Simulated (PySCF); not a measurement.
**CH2N (SMILES C=[N]) at 6 levels**

Wanted: a comparison of 6 runs (UHF/3-21G, UB2PLYP/def2-TZVPP, UBHLYP/def2-TZVPP, UM06-L/def2-TZVPP, UPBE/def2-TZVPP, UCCSD(T)/def2-TZVPP) of CH2N. 

The results are computed with PySCF 2.14.0.

3 further runs of the same task are left out: 1 that didn't finish, 2 set aside as unsound or not needed.

### 1 Starting point

CH2N has 4 atoms, charge 0, and is taken as a doublet. As SMILES, `C=[N]`. The shape is that of a PBE0-D4/def2-TZVP optimisation.

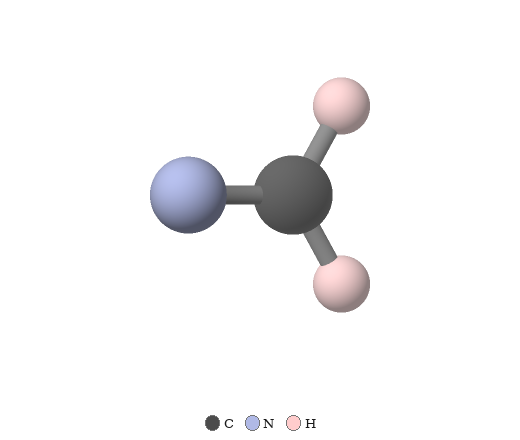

Viewed from a chosen angle; carbon dark grey, nitrogen light blue, hydrogen pink.

### 2 The energy at UHF/3-21G (run 1)

Input file run.py:

```python
# C=[N]
from pyscf import gto, scf

system = gto.M(
    atom='''
C   -0.013600  -0.011010  -0.014470
N    0.727340   0.588370   0.773760
H   -0.870960   0.487800  -0.486820
H    0.157230  -1.065160  -0.272460
''',
    max_memory=1860,
    basis='3-21g',
    spin=1,
    verbose=3,
    charge=0,
)

hf = scf.UHF(system)
hf.conv_tol = 1e-10
hf.kernel()
if not hf.converged:
    hf = hf.newton().run(hf.mo_coeff, hf.mo_occ)

etot = hf.e_tot
print('Final energy', etot)
```

Launch:

```sh
OMP_NUM_THREADS=1 python run.py
```

Standard output:

```text
converged SCF energy = -92.9042771125774  <S^2> = 0.97675729  2S+1 = 2.2151815
Final energy -92.90427711257745
```

Wall time 0.48 s (1 thread of Arm Neoverse V2, shared host); peak memory 0.1 GiB.

### 3 The energy at UB2PLYP/def2-TZVPP (run 2)

Input file calc.py:

```python
from pyscf import gto, dft, mp

mol = gto.Mole()
mol.atom = '''
C   -0.013600  -0.011010  -0.014470
N    0.727340   0.588370   0.773760
H   -0.870960   0.487800  -0.486820
H    0.157230  -1.065160  -0.272460
'''
mol.charge = 0
mol.basis = 'def2-tzvpp'
mol.max_memory = 1860
mol.verbose = 4
mol.spin = 1
mol.build()

mf = dft.UKS(mol, xc='0.53*HF + 0.47*B88, 0.73*LYP')
mf.conv_tol = 1e-10
mf.grids.level = 5
mf.kernel()
if not mf.converged:
    mf = mf.newton().run(mf.mo_coeff, mf.mo_occ)

pt = mp.MP2(mf, frozen=2).run()
energy = mf.e_tot + 0.27 * pt.e_corr
print('PT2 part  %.8f' % (0.27 * pt.e_corr))
print('E(%s) = %.9f' % ('B2PLYP', energy))
```

Launch:

```sh
OMP_NUM_THREADS=1 python calc.py
```

Standard output:

```text
PySCF version 2.14.0

[... 108 lines left out ...]
converged SCF energy = -93.8334855205228  <S^2> = 0.7771193  2S+1 = 2.0269379
[... 1 line left out ...]
******** <class 'pyscf.mp.ump2.UMP2'> ********
nocc = (np.int64(6), np.int64(5)), nmo = (88, 88)
frozen orbitals 2
E(UMP2) = -94.229033633054  E_corr = -0.395548112531148
E(SCS-UMP2) = -94.2272510718253  E_corr = -0.393765551302447
E_corr(same-spin) = -0.0933371350787657
E_corr(oppo-spin) = -0.302210977452382
PT2 part  -0.10679799
E(B2PLYP) = -93.940283511
```

It took 15 s on 1 thread of Arm Neoverse V2, shared host; peak memory 0.44 GiB.

Runs 3 to 5 aren't shown in full; the table further down has their settings and results.

### 4 A single-point energy at UCCSD(T)/def2-TZVPP (run 6)

Input file calc.py:

```python
from pyscf import gto, scf, cc

mol = gto.M(
    atom=[
    ('C', (-0.013600, -0.011010, -0.014470)),
    ('N', (0.727340, 0.588370, 0.773760)),
    ('H', (-0.870960, 0.487800, -0.486820)),
    ('H', (0.157230, -1.065160, -0.272460)),
],
    verbose=3,
    max_memory=1860,
    charge=0,
    basis='def2-tzvpp',
    spin=1,
)

myscf = scf.UHF(mol)
myscf.conv_tol = 1e-10
myscf.kernel()
if not myscf.converged:
    myscf = myscf.newton().run(myscf.mo_coeff, myscf.mo_occ)

mycc = cc.CCSD(myscf, frozen=2)
mycc.kernel()
e_t = mycc.ccsd_t()
e_final = mycc.e_tot + e_t
print('Final energy', e_final)
```

Launch:

```sh
OMP_NUM_THREADS=1 python calc.py
```

Standard output:

```text
converged SCF energy = -93.4694322840467  <S^2> = 0.93022936  2S+1 = 2.1727672
E(UCCSD) = -93.8106136314519  E_corr = -0.3411813474051911
UCCSD(T) correction = -0.0145519115469292
Final energy -93.82516554299883
```

It took 59 s on 1 thread of Arm Neoverse V2, shared host; peak memory 2.8 GiB.

### 5 All runs side by side

| run | level | frozen core orbitals | integration grid | energy (Eh) | dipole moment (D) of the reference | HOMO energy (eV) | LUMO energy (eV) | wall time |
| --- | --- | --- | --- | --- | --- | --- | --- | --- |
| 1 | UHF/3-21G | – | – | -92.904277 | 2.40 | -11.96 | 3.90 | 0.48 s |
| 2 | UB2PLYP/def2-TZVPP | 2 | 5 | -93.940284 | 2.51 | -9.43 | -0.37 | 15 s |
| 3 | UBHLYP/def2-TZVPP | – | 5 | -93.965240 | 2.52 | -9.38 | -0.87 | 14 s |
| 4 | UM06-L/def2-TZVPP | – | 5 | -94.005254 | 2.40 | -6.35 | -3.24 | 31 s |
| 5 | UPBE/def2-TZVPP | – | 5 | -93.900104 | 2.43 | -6.09 | -3.83 | 11 s |
| 6 | UCCSD(T)/def2-TZVPP | 2 | – | -93.825166 | 2.46 | -12.30 | 3.08 | 59 s |

### 6 What came out

```
                                                         quantity         value
                                              run 6: total energy  -93.82517 Eh
                      run 6: dipole moment (Hartree–Fock density)        2.46 D
run 6: HOMO energy (Hartree–Fock orbitals) (highest over α and β)     -12.30 eV
 run 6: LUMO energy (Hartree–Fock orbitals) (lowest over α and β)       3.08 eV
               run 6: correlation energy (2 core orbitals frozen)    -355.7 mEh
                                            run 6: (T) correction    -14.55 mEh
                         run 6: ⟨S²⟩ of the reference determinant         0.930
                                             run 6: T1 diagnostic         0.043
```

In words: Over runs 1, 2, 3, 4, 5 the dipole moment (its size) runs from 2.40 D (UHF/3-21G) to 2.52 D (UBHLYP/def2-TZVPP). The two ends differ in method and basis. Totals of different functionals can't be ranked against each other. Spin contamination of the reference: run 1 ⟨S²⟩ = 0.98, run 6 ⟨S²⟩ = 0.93. All runs together took 2.2 min, the longest 59 s.
